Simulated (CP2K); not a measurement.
# CH4ClSi (SMILES [CH2][SiH2]Cl) at PM6

What is the vertical doublet–quartet gap of CH4ClSi at PM6? 

The calculation is run with CP2K 2026.2.

1 further run of the same task is left out (set aside as unsound or not needed).

## (1) Starting point

The species is CH4ClSi (7 atoms), meant as a doublet with charge 0. SMILES: `[CH2][SiH2]Cl`. The shape is that of a PBE0-D4/def2-TZVP optimisation. This is one conformer, not always the lowest.

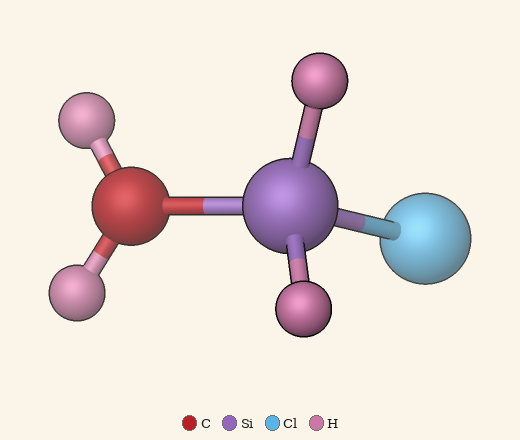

Viewed from a chosen angle; carbon red, silicon purple, chlorine blue, hydrogen pink.

## (2) Energy and gradient at PM6

Contents of molecule.pdb:

```
HETATM    1 C    MOL A   1      -0.956   0.088  -0.603  1.00  0.00           C
HETATM    2 Si   MOL A   1       0.657   0.049   0.265  1.00  0.00          SI
HETATM    3 Cl   MOL A   1       0.632  -1.390   1.747  1.00  0.00          CL
HETATM    4 H    MOL A   1      -1.161  -0.522  -1.477  1.00  0.00           H
HETATM    5 H    MOL A   1      -1.796   0.672  -0.240  1.00  0.00           H
HETATM    6 H    MOL A   1       0.935   1.344   0.929  1.00  0.00           H
HETATM    7 H    MOL A   1       1.751  -0.310  -0.667  1.00  0.00           H
END
```

Contents of calc.inp:

```
&GLOBAL
    PROJECT_NAME calc
    RUN_TYPE ENERGY_FORCE
    PRINT_LEVEL MEDIUM
&END GLOBAL

&FORCE_EVAL
    METHOD QUICKSTEP
    &DFT
        MULTIPLICITY 2
        UKS T
        &QS
            METHOD PM6
            EPS_DEFAULT 1.0E-10
            &SE
                &COULOMB
                    CUTOFF [angstrom] 50
                    RC_RANGE [angstrom] 0
                &END COULOMB
                &EXCHANGE
                    CUTOFF [angstrom] 50
                    RC_RANGE [angstrom] 0
                &END EXCHANGE
            &END SE
        &END QS
        &POISSON
            PERIODIC NONE
            POISSON_SOLVER ANALYTIC
        &END POISSON
        &SCF
            SCF_GUESS ATOMIC
            EPS_SCF 1.0E-06
            MAX_SCF 80
            ADDED_MOS 4
            &DIAGONALIZATION
                ALGORITHM STANDARD
            &END DIAGONALIZATION
            &MIXING
                METHOD DIRECT_P_MIXING
                ALPHA 0.4
            &END MIXING
        &END SCF
        &PRINT
            &MOMENTS
                PERIODIC F
                REFERENCE COM
                MAX_MOMENT 1
            &END MOMENTS
            &MO ON
                ENERGIES T
                OCCUPATION_NUMBERS T
                NDIGITS 6
                &EACH
                    QS_SCF 0
                &END EACH
                ADD_LAST NUMERIC
            &END MO
            &HIRSHFELD OFF
            &END HIRSHFELD
        &END PRINT
    &END DFT
    &SUBSYS
        &CELL
            ABC 11.5 10.7 11.2
            PERIODIC NONE
        &END CELL
        &TOPOLOGY
            COORD_FILE_NAME molecule.pdb
            COORD_FILE_FORMAT PDB
            CONN_FILE_FORMAT OFF
            &CENTER_COORDINATES
            &END CENTER_COORDINATES
        &END TOPOLOGY
    &END SUBSYS
    &PRINT
        &FORCES ON
        &END FORCES
    &END PRINT
&END FORCE_EVAL
```

The run is started by

```sh
$ OMP_NUM_THREADS=1 cp2k.psmp -i calc.inp > calc.out 2>&1
```

What it wrote:

```text
CP2K| version string:                                       CP2K version 2026.2
[...]
 GLOBAL| Method name                                                        CP2K
[...]
 GLOBAL| Run type                                                   ENERGY_FORCE
[...]
                             - Atoms:                                          7
[...]
                             - Spherical basis functions:                     26
[...]
 Number of electrons:                                                         10
[...]
     1 P_Mix/Diag. 0.40E+00    0.0     0.33502338       -14.9660912617 -1.50E+01
[...]
    18 DIIS/Diag.  0.11E-06    0.0     0.00000023       -18.5391084982 -6.23E-12
  *** SCF run converged in    18 steps ***
  Core-core repulsion energy [eV]:                            714.40006458594848
  Core Hamiltonian energy [eV]:                              -787.99714864364205
  Two-electron integral energy [eV]:                         -861.75542729195183
  Electronic energy [eV]:                                   -1218.87486228961779
  Total energy [eV]:                                         -504.47479770366948
  Atomic reference energy [eV]:                               503.93233237503563
  Heat of formation [kcal/mol]:                               -12.50954864923682
[...]
 SE_DIPOLE| Moment [Debye]          0.59571100      -1.00847434       1.35352709
 SE_DIPOLE| Derivative [a.u.]       0.00000000       0.00000000       0.00000000
 ENERGY| Total FORCE_EVAL ( QS ) energy [hartree]            -18.539108498230100
 FORCES| Atomic forces [hartree/bohr]
 FORCES|   Atom     x               y               z               |f|
 FORCES|      1  3.10772907E-03 -2.65759179E-03  4.47335563E-03   6.06066701E-03
 FORCES|      2  3.37711100E-03  3.96495374E-03 -2.43607373E-03   5.74979931E-03
 FORCES|      3 -1.07937404E-03 -6.56632856E-04  6.63583115E-05   1.26515550E-03
 FORCES|      4 -1.39447578E-03  3.62069781E-03  2.00512018E-03   4.36743887E-03
 FORCES|      5  1.51697736E-03 -1.89080357E-03 -3.70205590E-03   4.42510749E-03
 FORCES|      6 -1.38755635E-03 -4.10648559E-03 -3.10014936E-03   5.32911462E-03
 FORCES|      7 -4.14041126E-03  1.72586225E-03  2.69344487E-03   5.23223195E-03
 FORCES| Sum     3.60822483E-16  1.07552856E-16  8.32667268E-17
 FORCES| Total atomic force                                       3.85608388E-16
[...]
```

Wall time 0.32 s (1 thread of Arm Neoverse V1, shared host).

## (3) The quartet at the same level

molecule.pdb is that of step 2.

Contents of run.inp:

```
&FORCE_EVAL
  METHOD QS
  &DFT
    MULTIPLICITY 4
    UKS T
    &QS
      METHOD PM6
      EPS_DEFAULT 1.0E-10
      &SE
        &COULOMB
          CUTOFF [angstrom] 50
          RC_RANGE [angstrom] 0
        &END
        &EXCHANGE
          CUTOFF [angstrom] 50
          RC_RANGE [angstrom] 0
        &END
      &END
    &END
    # isolated system
    &POISSON
      PERIODIC NONE
      POISSON_SOLVER ANALYTIC
    &END
    # self-consistent field
    &SCF
      SCF_GUESS ATOMIC
      EPS_SCF 1.0E-06
      MAX_SCF 50
      &OT
        MINIMIZER DIIS
        PRECONDITIONER FULL_SINGLE_INVERSE
      &END
      &OUTER_SCF
        EPS_SCF 1.0E-06
        MAX_SCF 10
      &END
    &END
    &PRINT
      &MOMENTS
        PERIODIC F
        REFERENCE COM
        MAX_MOMENT 1
      &END
      &MO_CUBES
        NLUMO 1
        NHOMO -1
        WRITE_CUBE F
      &END
      &HIRSHFELD OFF
      &END
    &END
  &END
  # atoms, cell and kinds
  &SUBSYS
    &CELL
      ABC 11.5 10.7 11.2
      PERIODIC NONE
    &END
    &TOPOLOGY
      COORD_FILE_NAME molecule.pdb
      COORD_FILE_FORMAT PDB
      CONN_FILE_FORMAT OFF
      &CENTER_COORDINATES
      &END
    &END
  &END
  # extra output
  &PRINT
    &FORCES ON
    &END
  &END
&END

&GLOBAL
  PROJECT run
  RUN_TYPE ENERGY_FORCE
  PRINT_LEVEL MEDIUM
&END
```

The run is started by

```sh
$ OMP_NUM_THREADS=1 cp2k.psmp -i run.inp > run.out 2>&1
```

What it wrote:

```text
CP2K| version string:                                       CP2K version 2026.2
[...]
 GLOBAL| Method name                                                        CP2K
[...]
 GLOBAL| Run type                                                   ENERGY_FORCE
[...]
                             - Atoms:                                          7
[...]
                             - Spherical basis functions:                     26
[...]
 Number of electrons:                                                         11
[...]
     1 OT DIIS     0.80E-01    0.0     0.15135784       -15.7296856714 -1.57E+01
[...]
     3 OT DIIS     0.80E-01    0.0     0.00000082       -18.3711881230 -2.08E-10
  *** SCF run converged in     3 steps ***
  Core-core repulsion energy [eV]:                            714.40006458594848
  Core Hamiltonian energy [eV]:                              -770.35583512644598
  Two-electron integral energy [eV]:                         -887.89936275264927
  Electronic energy [eV]:                                   -1214.30551650277039
  Total energy [eV]:                                         -499.90545191682213
  Atomic reference energy [eV]:                               503.93233237503563
  Heat of formation [kcal/mol]:                                92.86207677741689
[...]
 SE_DIPOLE| Moment [Debye]          0.06986317       0.79692056      -0.80392787
 SE_DIPOLE| Derivative [a.u.]       0.00000000       0.00000000       0.00000000
 *** WARNING in qs_scf_post_se.F:140 :: Printing of MO cube files not ***
 *** implemented for Semi-Empirical method.                           ***
 ENERGY| Total FORCE_EVAL ( QS ) energy [hartree]            -18.371188123413784
 FORCES| Atomic forces [hartree/bohr]
 FORCES|   Atom     x               y               z               |f|
 FORCES|      1 -8.15995221E-03 -2.06815933E-03 -2.05089198E-03   8.66419419E-03
 FORCES|      2 -5.49243812E-03  5.94076530E-04 -3.90579591E-03   6.76572576E-03
 FORCES|      3  5.34990745E-04 -1.20859710E-02  1.29649438E-02   1.77326444E-02
 FORCES|      4 -1.78120690E-03  4.84912413E-03  2.08625417E-03   5.57127986E-03
 FORCES|      5  1.80908123E-03 -2.03478758E-03 -4.88837066E-03   5.59547166E-03
 FORCES|      6  4.41989431E-03  9.68424058E-03  2.03690299E-03   1.08383096E-02
 FORCES|      7  8.66963095E-03  1.06147671E-03 -6.24304236E-03   1.07361451E-02
 FORCES| Sum     2.91433544E-16  2.60208521E-16 -4.85722573E-17
 FORCES| Total atomic force                                       3.93701980E-16
[...]
```

Run time: 1.9 s. Hardware: 1 thread of Arm Neoverse V1, shared host.

## (4) What came out

Level: PM6.

| quantity | value |
| --- | --- |
| doublet: total energy | -18.53911 Eh |
| doublet: dipole moment | 1.79 D |
| doublet: HOMO energy (highest over α and β) | -10.37 eV |
| doublet: LUMO energy (lowest over α and β) | -1.27 eV |
| doublet: heat of formation | -12.5 kcal/mol |
| doublet: largest force on an atom | 0.312 eV/Å |
| quartet: total energy | -18.37119 Eh |
| quartet: dipole moment | 1.13 D |
| quartet: heat of formation at this unrelaxed shape | 92.9 kcal/mol |
| quartet: largest force on an atom | 0.912 eV/Å |
| vertical energy of the quartet above the doublet | 4.569 eV |

At this shape the quartet lies 4.57 eV (105 kcal/mol) above the doublet. The largest force (doublet) is 0.31 eV/Å: the shape isn't a stationary point for this species at this level.
